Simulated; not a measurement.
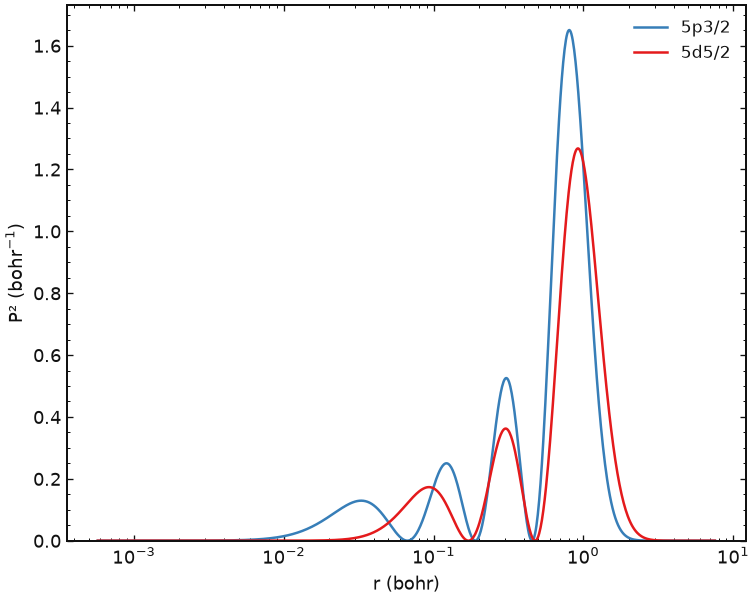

The francium ion Fr⁺ in the configuration [Rn]. Computed with the in-house radial solver: Dirac Kohn-Sham, PBE, spin-unpolarised, spherical densities, finite nucleus.

The plot shows the radial probability densities P² (large components) of 5d5/2 and 5p3/2.

> Read the plot.

5p3/2: outer maximum at 0.804 bohr, ⟨r⟩ = 0.872 bohr, 3 nodes, eigenvalue −139.1 eV; 5d5/2: outer maximum at 0.919 bohr, ⟨r⟩ = 1.05 bohr, 2 nodes, eigenvalue −60.5 eV.

Time and hardware: the run behind this took 0.18 s (wall time) on one thread (processor not recorded).
